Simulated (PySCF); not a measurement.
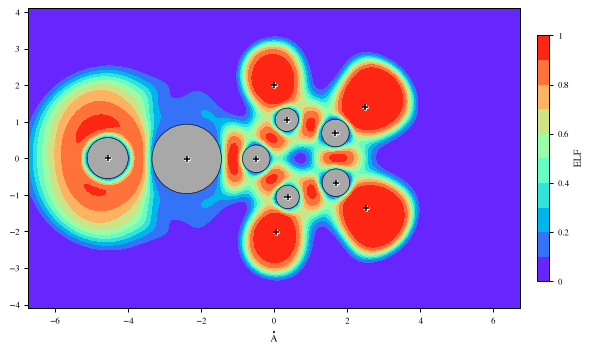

The ELF on a plane through atoms (crosses mark nuclei in the plane; grey discs cover the cores).

The calculation used PySCF 2.14.0, CAM-B3LYP/def2-SVPD, SCF density, gas phase.

Candidates:
A. C$_{4}$H$_{9}$BOS$_{2}$ (SMILES COC1SB(C)(C)<-S=1)
B. C$_{3}$H$_{5}$CuN$_{2}$S (SMILES [SH][Cu]<-[c-]1[nH]cc[nH+]1)
C. C$_{3}$H$_{7}$Cl$_{3}$OZr (SMILES CC(C)[O][Zr]([Cl])([Cl])[Cl])

**Which candidate gave the map?**

Candidate B: C$_{3}$H$_{5}$CuN$_{2}$S on the plane of atoms N3, C4 and C5, which holds Cu, C, N, H and S. C–N (1.35 Å): the ELF peaks at about 0.90 between the atoms, as expected for localised, covalent bonding. C–C (1.36 Å): the ELF peaks at about 0.95 between the atoms: a covalent bond.

Run times: 3 timed runs behind this (TDDFT CAM-B3LYP/def2-SVPD; inputs of 12 to 17 atoms) took 3 to 16 min of wall time each, on one thread of Arm Neoverse N1 or Intel Xeon at 2.5 GHz. The hosts were shared, so the times are rough.
